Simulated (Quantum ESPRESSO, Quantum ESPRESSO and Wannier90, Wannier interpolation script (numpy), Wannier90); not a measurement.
## Spin Hall response of 1T NbTe2 monolayer

How well does 1T NbTe2 monolayer turn a charge current into a spin current?

Method: PBE, plane waves, spinors with spin–orbit coupling; Wannier interpolation, in Quantum ESPRESSO and Wannier90.

### Step 1. The starting structure

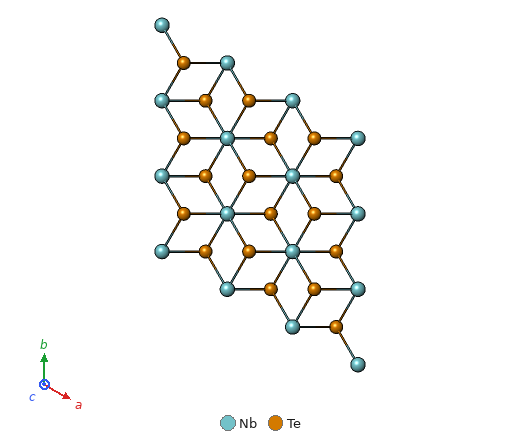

Start, viewed from above; niobium teal, tellurium orange. 3×3×1 cells are drawn. Some periodic images of atoms are drawn too.

The cell holds 3 atoms: 1 Nb and 2 Te. Cell: a = 4.143 Å, b = 4.143 Å, c = 16.490 Å, α = 90.0°, β = 90.0°, γ = 120.0°. own sheet built from covalent radii, 13 A of vacuum; start for a relaxation. Vacuum lies along c.

 

### Step 2. Coarse relaxation

The built sheet is only a guess, so atoms and in-plane cell are relaxed first, cheaply: no spin–orbit coupling and a coarse mesh. The height of the cell is held.

File relax.in:

```
&control
  calculation = 'vc-relax', prefix = 'w', outdir = './tmp', pseudo_dir = './pseudo', forc_conv_thr = 2e-03, etot_conv_thr = 1e-5, nstep = 45
/
&system
  ibrav = 0, nat = 3, ntyp = 2
  ecutwfc = 74
  occupations = 'smearing', smearing = 'fd', degauss = 0.003675
/
&electrons
  conv_thr = 1e-09, mixing_beta = 0.4, electron_maxstep = 100
/
&ions
/
&cell
  cell_dofree = '2Dxy', press_conv_thr = 2.0
/
CELL_PARAMETERS angstrom
 4.1434400000 0.0000000000 0.0000000000
 -2.0717200000 3.5883240000 0.0000000000
 0.0000000000 0.0000000000 16.4900000000
ATOMIC_SPECIES
 Nb 1.0 Nb.upf
 Te 1.0 Te.upf
ATOMIC_POSITIONS crystal
 Nb 0.0000000000 0.0000000000 0.5000000000
 Te 0.3333333300 0.6666666700 0.6056740600
 Te 0.6666666700 0.3333333300 0.3943259400
K_POINTS automatic
 5 5 1 0 0 0
```

Launch:

```console
> OMP_NUM_THREADS=1 mpirun -n 4 pw.x -nk 4 -in relax.in > relax.out
```

What it wrote:

```text
[excerpt: banner, timings and solver notes left out]
Program PWSCF v.7.5 starts
     bravais-lattice index     =            0
     lattice parameter (alat)  =       7.8300  a.u.
     unit-cell volume          =    1654.5122 (a.u.)^3
     number of atoms/cell      =            3
     number of atomic types    =            2
     number of electrons       =        45.00
     number of Kohn-Sham states=           28
[...]
Called by electrons:
     Called by c_bands:
     Called by *egterg:
     Called by h_psi:
                                        0.00s GPU  (    1023 calls)
     General routines
     Parallel routines
=------------------------------------------------------------------------------=
   JOB DONE.
=------------------------------------------------------------------------------=
=------------------------------------------------------------------------------=
   JOB DONE.
=------------------------------------------------------------------------------=
[key lines of the parts left out:]
!    total energy              =    -544.09934912 Ry
the Fermi energy is     2.4990 ev
convergence has been achieved in  12 iterations
```

Run time: 3.3 min. Hardware: 4 MPI ranks of Arm Neoverse V2, shared host.

Over 12 geometries the lattice constant goes from 4.143 to 3.668 Å and the thickness between the outer atoms from 3.49 to 3.71 Å; the total force ends at 4.0e-4 eV/Å.

### Step 3. Relaxation

A finer mesh and a tighter force limit finish the relaxation; a new start also renews the basis for the changed cell.

File relax.in:

```
&control
  calculation = 'vc-relax', prefix = 'w', outdir = './tmp', pseudo_dir = './pseudo', forc_conv_thr = 4e-04, etot_conv_thr = 1e-5, nstep = 45
/
&system
  ibrav = 0, nat = 3, ntyp = 2
  ecutwfc = 74
  occupations = 'smearing', smearing = 'fd', degauss = 0.003675
/
&electrons
  conv_thr = 1e-09, mixing_beta = 0.4, electron_maxstep = 100
/
&ions
/
&cell
  cell_dofree = '2Dxy', press_conv_thr = 0.5
/
CELL_PARAMETERS angstrom
 3.6677207446 0.0000000000 0.0000000000
 -1.8338603723 3.1763393388 0.0000000000
 0.0000000000 0.0000000000 16.4900000000
ATOMIC_SPECIES
 Nb 1.0 Nb.upf
 Te 1.0 Te.upf
ATOMIC_POSITIONS crystal
 Nb -0.0000000000 -0.0000000000 0.5000000000
 Te 0.3333333333 0.6666666667 0.6125258127
 Te 0.6666666667 0.3333333333 0.3874741873
K_POINTS automatic
 7 7 1 0 0 0
```

What it wrote:

```text
[excerpt: banner, timings and solver notes left out]
[banner, memory and clock lines left out]
     bravais-lattice index     =            0
     lattice parameter (alat)  =       6.9310  a.u.
     unit-cell volume          =    1296.4041 (a.u.)^3
     number of atoms/cell      =            3
     number of atomic types    =            2
     number of electrons       =        45.00
     number of Kohn-Sham states=           28
[...]
total   stress  (Ry/bohr**3)                   (kbar)     P=       -0.29
  -0.00000059   0.00000000   0.00000000           -0.09        0.00        0.00
  -0.00000000  -0.00000059   0.00000000           -0.00       -0.09        0.00
   0.00000000   0.00000000  -0.00000479            0.00        0.00       -0.70
     XML data file, charge density, pseudopotentials, collected wavefunctions
                                        0.00s GPU  (     674 calls)
                                        0.00s GPU  (     674 calls)
[key lines of the parts left out:]
!    total energy              =    -544.09618598 Ry
the Fermi energy is     2.4323 ev
convergence has been achieved in  13 iterations
```

The job ended after 1.7 min (4 MPI ranks; 6.9 min of CPU time).

Over 9 geometries the lattice constant goes from 3.668 to 3.655 Å and the thickness between the outer atoms from 3.71 to 3.73 Å; the total force ends at 0.0056 eV/Å.

### Step 4. The state with spin–orbit coupling

Without spin–orbit coupling the spin Hall conductivity of a non-magnetic crystal vanishes, so the run uses two-component states. It also sets the energy scale for the windows of the Wannier step.

File scf.in:

```
&control
  calculation = 'scf', prefix = 'w', outdir = './tmp', pseudo_dir = './pseudo'
/
&system
  ibrav = 0, nat = 3, ntyp = 2
  ecutwfc = 70
  occupations = 'smearing', smearing = 'fd', degauss = 0.003675
  nbnd = 59
  noncolin = .true., lspinorb = .true.
/
&electrons
  conv_thr = 1e-09, mixing_beta = 0.4, mixing_mode = 'plain', electron_maxstep = 100
/
CELL_PARAMETERS angstrom
 3.65457416 0.00000000 0.00000000
 -1.82728708 3.16495406 0.00000000
 0.00000000 0.00000000 16.49000000
ATOMIC_SPECIES
 Nb 1.0 Nb.upf
 Te 1.0 Te.upf
ATOMIC_POSITIONS crystal
 Nb 0.00000000 0.00000000 0.50000000
 Te 0.33333333 0.66666667 0.61318215
 Te 0.66666667 0.33333333 0.38681785
K_POINTS automatic
 7 7 1 0 0 0
```

Launch:

```console
> OMP_NUM_THREADS=1 mpirun -n 4 pw.x -nk 4 -in scf.in > scf.out
```

What it wrote:

```text
[excerpt: banner, timings and solver notes left out]
[banner, memory and clock lines left out]
     bravais-lattice index     =            0
     lattice parameter (alat)  =       6.9061  a.u.
     unit-cell volume          =    1287.1271 (a.u.)^3
     number of atoms/cell      =            3
     number of atomic types    =            2
     number of electrons       =        45.00
     number of Kohn-Sham states=           59
     kinetic-energy cutoff     =      70.0000  Ry
     charge density cutoff     =     280.0000  Ry
     scf convergence threshold =      1.0E-09
     mixing beta               =       0.4000
     number of iterations used =            8  plain     mixing
     Exchange-correlation= PBE
                           (   1   4   3   4   0   0   0)
     Non magnetic calculation with spin-orbit
     celldm(1)=   6.906144  celldm(2)=   0.000000  celldm(3)=   0.000000
     celldm(4)=   0.000000  celldm(5)=   0.000000  celldm(6)=   0.000000
     crystal axes: (cart. coord. in units of alat)
               a(1) = (   1.000000   0.000000   0.000000 )
               a(2) = (  -0.500000   0.866025   0.000000 )
               a(3) = (   0.000000   0.000000   4.512154 )
     reciprocal axes: (cart. coord. in units 2 pi/alat)
               b(1) = (  1.000000  0.577350 -0.000000 )
               b(2) = (  0.000000  1.154701  0.000000 )
               b(3) = (  0.000000 -0.000000  0.221624 )
     PseudoPot. # 1 for Nb read from file:
     ./pseudo/Nb.upf
     Pseudo is Norm-conserving + core correction, Zval = 13.0
     Generated using ONCVPSP code by D. R. Hamann
     PseudoPot. # 2 for Te read from file:
     ./pseudo/Te.upf
     Pseudo is Norm-conserving + core correction, Zval = 16.0
     Generated using ONCVPSP code by D. R. Hamann
     atomic species   valence    mass     pseudopotential
     Nb               13.00     1.00000     Nb( 1.00)
     Te               16.00     1.00000     Te( 1.00)
     12 Sym. Ops., with inversion, found
   Cartesian axes
     site n.     atom                  positions (alat units)
         1        Nb     tau(   1) = (   0.0000000   0.0000000   2.2560768  )
         2        Te     tau(   2) = (  -0.0000000   0.5773503   2.7667721  )
         3        Te     tau(   3) = (   0.5000000   0.2886751   1.7453816  )
     number of k points=     8  Fermi-Dirac smearing, width (Ry)=  0.0037
                       cart. coord. in units 2pi/alat
        k(    1) = (   0.0000000   0.0000000   0.0000000), wk =   0.0204082
[... cut ...]
   -35.1292 -35.1292 -33.7126 -33.7126 -33.7114 -33.7114 -33.6840 -33.6840
   -33.6821 -33.6821 -33.6611 -33.6611 -33.6592 -33.6592 -30.4168 -30.4168
   -28.3474 -28.3474 -28.2807 -28.2807  -9.3033  -9.3033  -8.8437  -8.8437
    -1.6493  -1.6493  -1.1412  -1.1412  -0.3465  -0.3465   0.4884   0.4884
     0.6463   0.6463   1.4302   1.4302   2.4178   2.4178   3.3451   3.3451
     3.8713   3.8713   5.0454   5.0454   5.4517   5.4517   7.1583   7.1583
     7.7465   7.7465   8.6882
          k = 0.1429 0.4124 0.0000 ( 12722 PWs)   bands (ev):
   -52.8994 -52.8994 -35.1670 -35.1670 -35.1658 -35.1658 -35.1306 -35.1306
   -35.1286 -35.1286 -33.7104 -33.7104 -33.7084 -33.7084 -33.6861 -33.6861
   -33.6819 -33.6819 -33.6603 -33.6603 -33.6579 -33.6579 -30.4315 -30.4315
   -28.3847 -28.3847 -28.2786 -28.2786  -8.6030  -8.6030  -8.4221  -8.4221
    -2.0237  -2.0237  -1.6489  -1.6489  -0.7492  -0.7492  -0.2459  -0.2459
     0.2802   0.2802   0.6952   0.6952   2.5878   2.5878   3.4229   3.4229
     4.3140   4.3140   4.7817   4.7817   6.0093   6.0093   7.8038   7.8038
     8.1117   8.1119   8.4912
          k = 0.1429 0.5774 0.0000 ( 12742 PWs)   bands (ev):
   -52.8978 -52.8978 -35.1665 -35.1665 -35.1649 -35.1649 -35.1306 -35.1306
   -35.1284 -35.1284 -33.7097 -33.7097 -33.7069 -33.7069 -33.6869 -33.6869
   -33.6817 -33.6817 -33.6599 -33.6599 -33.6574 -33.6574 -30.4381 -30.4381
   -28.4010 -28.4010 -28.2777 -28.2777  -8.3244  -8.3244  -8.0696  -8.0696
    -2.7889  -2.7889  -1.8715  -1.8715  -0.7053  -0.7053  -0.2523  -0.2523
     0.0801   0.0801   0.5163   0.5163   2.4609   2.4609   3.9612   3.9612
     4.2874   4.2874   5.0708   5.0708   5.9590   5.9590   7.3382   7.3382
     7.7032   7.7032   9.2911
          k = 0.2857 0.4949 0.0000 ( 12729 PWs)   bands (ev):
   -52.8974 -52.8974 -35.1662 -35.1662 -35.1648 -35.1648 -35.1301 -35.1301
   -35.1290 -35.1290 -33.7090 -33.7090 -33.7064 -33.7064 -33.6867 -33.6867
   -33.6827 -33.6827 -33.6592 -33.6592 -33.6580 -33.6580 -30.4394 -30.4394
   -28.4010 -28.4010 -28.2822 -28.2822  -8.1559  -8.1559  -8.1138  -8.1138
    -2.2148  -2.2148  -1.7759  -1.7759  -1.1246  -1.1246  -0.6154  -0.6154
    -0.1685  -0.1685   0.0345   0.0345   3.1997   3.1997   3.3671   3.3671
     4.1527   4.1527   4.8705   4.8705   6.0180   6.0180   7.4499   7.4499
     8.4193   8.4193   8.7601
     the Fermi energy is     2.4504 ev
!    total energy              =    -543.90322918 Ry
     estimated scf accuracy    <          3.8E-12 Ry
     smearing contrib. (-TS)   =      -0.00176368 Ry
     internal energy E=F+TS    =    -543.90146550 Ry
     The total energy is F=E-TS. E is the sum of the following terms:
     one-electron contribution =   -1554.92719700 Ry
     hartree contribution      =     780.57796662 Ry
     xc contribution           =    -124.55901232 Ry
     ewald contribution        =     355.00677721 Ry
     convergence has been achieved in  12 iterations
     XML data file, charge density, pseudopotentials, collected wavefunctions
                                        0.00s GPU  (     111 calls)
                                        0.00s GPU  (     111 calls)
```

Run time: 61 s. Hardware: 4 MPI ranks.

This step gave:

```
Fermi energy : 2.450 eV
```

The run, held to time reversal, converged; its Fermi energy lies at 2.45 eV on this program's zero.

### Step 5. States along a path

A path that lies mostly off the mesh serves as the test of the interpolation.

File bands.in:

```
&control
  calculation = 'bands', prefix = 'w', outdir = './tmp', pseudo_dir = './pseudo', verbosity = 'low'
/
&system
  ibrav = 0, nat = 3, ntyp = 2
  ecutwfc = 70
  occupations = 'smearing', smearing = 'fd', degauss = 0.003675
  nbnd = 59
  noncolin = .true., lspinorb = .true.
/
&electrons
  conv_thr = 1e-09, mixing_beta = 0.4, mixing_mode = 'plain', electron_maxstep = 100, diago_full_acc = .true.
/
CELL_PARAMETERS angstrom
 3.65457416 0.00000000 0.00000000
 -1.82728708 3.16495406 0.00000000
 0.00000000 0.00000000 16.49000000
ATOMIC_SPECIES
 Nb 1.0 Nb.upf
 Te 1.0 Te.upf
ATOMIC_POSITIONS crystal
 Nb 0.00000000 0.00000000 0.50000000
 Te 0.33333333 0.66666667 0.61318215
 Te 0.66666667 0.33333333 0.38681785
K_POINTS crystal_b
4
 0.00000000 0.00000000 0.00000000 10
 0.50000000 0.00000000 0.00000000 10
 0.33333333 0.33333333 0.00000000 10
 0.00000000 0.00000000 0.00000000 10
```

Launch:

```console
> OMP_NUM_THREADS=1 mpirun -n 4 pw.x -nk 4 -in bands.in > bands.out
```

What it wrote:

```text
[excerpt: banner, timings and solver notes left out]
[banner, memory and clock lines left out]
     bravais-lattice index     =            0
     lattice parameter (alat)  =       6.9061  a.u.
     unit-cell volume          =    1287.1271 (a.u.)^3
     number of atoms/cell      =            3
     number of atomic types    =            2
     number of electrons       =        45.00
     number of Kohn-Sham states=           59
     kinetic-energy cutoff     =      70.0000  Ry
     charge density cutoff     =     280.0000  Ry
     Exchange-correlation= PBE
[...]
-35.1298 -35.1298 -33.7169 -33.7169 -33.7142 -33.7142 -33.6826 -33.6826
   -33.6810 -33.6810 -33.6615 -33.6615 -33.6614 -33.6614 -30.3984 -30.3984
   -28.2972 -28.2972 -28.2838 -28.2838 -10.0228 -10.0228  -9.2539  -9.2539
    -2.4995  -2.4995   0.2131   0.2131   0.3638   0.3638   0.5707   0.5707
     2.1509   2.1509   2.5564   2.5564   2.5569   2.5569   3.2062   3.2062
     3.9434   3.9434   5.8420   5.8420   6.2113   6.2113   6.3896   6.3896
     6.7348   6.7348   7.7434
     XML data file, pseudopotentials, collected wavefunctions
                                        0.00s GPU  (     377 calls)
                                        0.00s GPU  (     377 calls)
```

Elapsed: 2.4 min, on 4 MPI ranks.

### Step 6. States on the Wannier mesh

This interface needs every point of a uniform mesh, without symmetry, and many empty states for the outer window.

File nscf.in:

```
&control
  calculation = 'nscf', prefix = 'w', outdir = './tmp', pseudo_dir = './pseudo', verbosity = 'low'
/
&system
  ibrav = 0, nat = 3, ntyp = 2
  ecutwfc = 70
  occupations = 'smearing', smearing = 'fd', degauss = 0.003675
  nbnd = 122
  noncolin = .true., lspinorb = .true.
  nosym = .true., noinv = .true.
/
&electrons
  conv_thr = 1e-09, mixing_beta = 0.4, mixing_mode = 'plain', electron_maxstep = 100, diago_full_acc = .true.
/
CELL_PARAMETERS angstrom
 3.65457416 0.00000000 0.00000000
 -1.82728708 3.16495406 0.00000000
 0.00000000 0.00000000 16.49000000
ATOMIC_SPECIES
 Nb 1.0 Nb.upf
 Te 1.0 Te.upf
ATOMIC_POSITIONS crystal
 Nb 0.00000000 0.00000000 0.50000000
 Te 0.33333333 0.66666667 0.61318215
 Te 0.66666667 0.33333333 0.38681785
K_POINTS crystal
16
 0.0000000000 0.0000000000 0.0000000000 0.06250000
 0.0000000000 0.2500000000 0.0000000000 0.06250000
 0.0000000000 0.5000000000 0.0000000000 0.06250000
 ... (the rest of the uniform mesh)
```

Launch:

```console
> OMP_NUM_THREADS=1 mpirun -n 4 pw.x -nk 4 -in nscf.in > nscf.out
```

What it wrote:

```text
[excerpt: banner, timings and solver notes left out]
[banner, memory and clock lines left out]
     bravais-lattice index     =            0
     lattice parameter (alat)  =       6.9061  a.u.
     unit-cell volume          =    1287.1271 (a.u.)^3
     number of atoms/cell      =            3
     number of atomic types    =            2
     number of electrons       =        45.00
     number of Kohn-Sham states=          122
     kinetic-energy cutoff     =      70.0000  Ry
     charge density cutoff     =     280.0000  Ry
[...]
14.3460  14.3460  14.8593  14.8593  16.3522  16.3522  16.7429  16.7429
    17.3492  17.3492  17.4243  17.4243  17.8815  17.8815  18.4311  18.4311
    18.5208  18.5208  19.0482  19.0482  19.2689  19.2689  19.8396  19.8396
    20.2921  20.2921  20.5807  20.5807  20.9696  20.9696  21.1182  21.1182
    21.4147  21.4147
     the Fermi energy is     2.3382 ev
     (compare with:     2.4504 eV, computed in scf)
     XML data file, pseudopotentials, collected wavefunctions
                                        0.00s GPU  (     257 calls)
                                        0.00s GPU  (     257 calls)
```

It took 4.4 min on 4 MPI ranks; 18 min of CPU time.

### Step 7. Overlaps, projections and spin matrices

Overlaps between neighbouring points give spreads and the position operator; the spin matrices serve the spin current.

File pw2wan.in:

```
&inputpp
  outdir = './tmp', prefix = 'w', seedname = 'w'
  write_mmn = .true., write_amn = .true., write_spn = .true., spn_formatted = .true.
/
```

Launch:

```console
> OMP_NUM_THREADS=1 mpirun -n 4 pw2wannier90.x -in pw2wan.in > pw2wannier90.out
```

What it wrote:

```text
[excerpt: banner, timings and solver notes left out]
[banner, memory and clock lines left out]
     Reading nscf_save data
     ./tmp/w.save/
     IMPORTANT: XC functional enforced from input :
     Exchange-correlation= PBE
                           (   1   4   3   4   0   0   0)
     Any further DFT definition will be discarded
     Please, verify this is what you really want
     Reading collected, re-writing distributed wavefunctions
      Spin CASE ( non-collinear )
  Wannier mode is: standalone
  -----------------
  *** Reading nnkp
  -----------------
[...]
0.000000    0.000000    2.256077  2  1  1    1.000000
[... cut ...]
  *** Compute  A projections
  Number of local k points =       16
  AMN calculated
  ---------------
  *** Compute  M
  ---------------
  Number of local k points =       16
  MMN calculated
  ------------------
  *** Compute  Spin
  ------------------
  Number of local k points =       16
  SPIN calculated
  *** Orbital terms are not computed
  *** SHC terms are not computed
  ----------------
  *** Write bands
  ----------------
  *** Plot info is not printed
  *** Parity info is not printed
  ------------
  *** Stop pp
  ------------
     Internal routines:
     Internal routines:
```

It took 31 s on 4 MPI ranks; 2.1 min of CPU time.

[end of part 1 of 2]

[Logs and program files are shortened in this print: banners, set-up blocks, solver, clock and traceback lines can be left out without a mark of their own.]

[Logs are printed without paths, hosts, clocks, repeated set-up lines and the standing remarks that a program may print on its own settings, such as how far it seeks lower states.]

[Hosts, paths, dates, database ids (printed as entryN), source tags and the programs' standing remarks are cut or masked in the printed files.]

[Where a cell is said to come from a database of computed structures, the database is the Materials Project.]

[Lattice constants of own cells that a recipe calls measured were typed without a cited source.]
